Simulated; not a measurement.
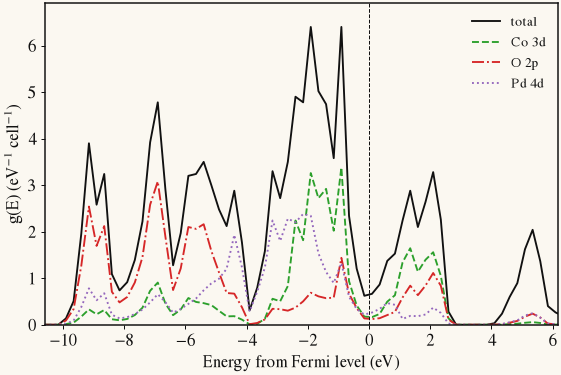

Density of states. Energies are counted from the Fermi level. The partial curves are projected on Löwdin-orthogonalised atomic shells.

Structure: CoPdO₂, space group P1 (No. 1), 4 atoms in the cell.

Computed with an electronic-structure code: DFT with r2SCAN, PAW plane waves, spin-polarised, 7×7×3 k mesh, Fermi-Dirac smearing of 0.1 eV.

Q: What is the density of states at the Fermi level?

A: It is a metal. The density of states at the Fermi level is about 0.64 per eV and cell (mean within 0.25 eV), or 0.16 per atom.

Q: Where is the centre of the Co 3d band?

A: Over the range shown, the centre of the Co 3d weight lies 1.8 eV below the Fermi level, and about 75 % of the shell is filled.

The run started without moments. The cell is at 36 GPa in this functional.

The run behind this (4 atoms in its input) took 77 s of wall time on one thread (processor not recorded). The program was a development build.
